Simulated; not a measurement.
# Al4Os: from a guess to a relaxed structure

Aim: relax a trial structure of Al4Os and see where it ends.

Method: DFT PBE, scalar-relativistic, plane waves, PAW.

## (1) The structure to begin with

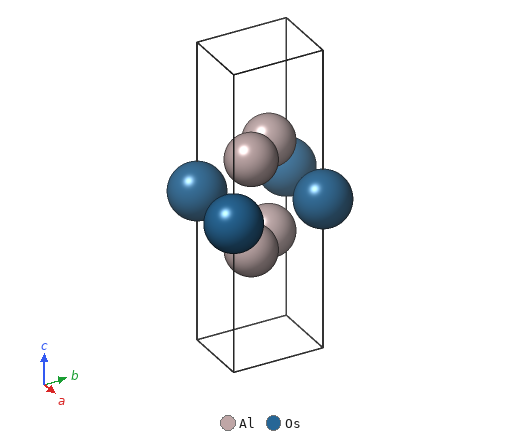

Start, viewed slightly off an axis; aluminium light grey, osmium blue. Atoms on the faces are drawn again on the opposite ones.

Structure file:

```cif
data_structure
_symmetry_space_group_name_H-M 'P 1'
_symmetry_Int_Tables_number 1
_cell_length_a 3.3344
_cell_length_b 3.3344
_cell_length_c 7.9367
_cell_angle_alpha 90.000
_cell_angle_beta 90.000
_cell_angle_gamma 120.000
_cell_volume 76.42
loop_
_atom_site_label
_atom_site_type_symbol
_atom_site_fract_x
_atom_site_fract_y
_atom_site_fract_z
_atom_site_occupancy
Al1 Al 0.33333 0.66667 0.34832 1
Al2 Al 0.66667 0.33333 0.34832 1
Al3 Al 0.66667 0.33333 0.65168 1
Al4 Al 0.33333 0.66667 0.65168 1
Os1 Os 0.00000 0.00000 0.50000 1
```

Recipe of the guess: random cell by space group and Wyckoff sites (P6/mmm, No. 191). The dimensions are guesses.

## (2) A first look at the guess

Input file input.yaml:

```yaml
crystal:
  lattice:
    - [3.33437277, 0.0, 0.0]
    - [-1.66718639, 2.88765152, 0.0]
    - [0.0, 0.0, 7.93671713]
  atoms:
    - { symbol: Al, position: [0.33333333, 0.66666667, 0.34832473] }
    - { symbol: Al, position: [0.66666667, 0.33333333, 0.34832473] }
    - { symbol: Al, position: [0.66666667, 0.33333333, 0.65167527] }
    - { symbol: Al, position: [0.33333333, 0.66666667, 0.65167527] }
    - { symbol: Os, position: [0.0, 0.0, 0.5] }
basis:
  ecutwfc: 420
kpoints:
  mp_grid: { grid: [6, 6, 2] }
hamiltonian:
  xc: pbe
scf:
  occupations: { method: gaussian, width: 0.1 }
  lower_state_search: "off"
output:
  forces: true
  stress: true
  eigenvalues: true
```

Command:

```bash
$ dft run input.yaml --threads 1 --pin off --max-ram 2560MiB --backend cpu --events-out ev --progress --plain --runs-dir out
```

Standard output, shortened:

```text
[...]
SCF converged after 8 iterations
Free energy (F): -13510.558475 eV
[...]
E sigma→0 (E₀):  -13510.543538 eV
Entropy (-TS):   -0.029874 eV (-5.975 meV/atom)
Fermi energy:    10.574340 eV
[...]
--- Forces (eV/Å), atoms counted from 1 ---
  atom   1  Al     0.00000000    -0.00000000    -6.92336133
  atom   2  Al    -0.00000000    -0.00000000    -6.92336133
  atom   3  Al    -0.00000000     0.00000000     6.92336133
  atom   4  Al     0.00000000     0.00000000     6.92336133
  atom   5  Os     0.00000000     0.00000000     0.00000000
[...]
--- Stress (GPa, compression-positive) ---
      197.422041       0.000000       0.000000
        0.000000     197.422041       0.000000
        0.000000       0.000000      68.566135
  P = ⅓ Tr σ = 154.4701 GPa (1544.701 kbar)
--- Band table (eV; the first three rows and the last of 14) ---
  k-point 0: bands = ["-75.4978", "-35.4514", "-35.4514", "-35.4021", "-4.3260", "0.8586", "2.6578", "3.1783", "3.1783", "5.3454", "5.3454", "9.2609", "10.9700", "12.7532", "12.7532", "13.3593", "13.6887", "13.6887", "15.5446"]
[...]
```

Run time: 3.7 s. Hardware: 1 thread of Intel Xeon at 2.70GHz, shared host; peak memory 0.34 GiB.

From the probe: pressure 154.5 GPa, largest force 6.92 eV/Å, gap on this mesh none (metal). A guess like this is first relaxed loosely on the coarse mesh.

(Part 1 of 4 ends here.)
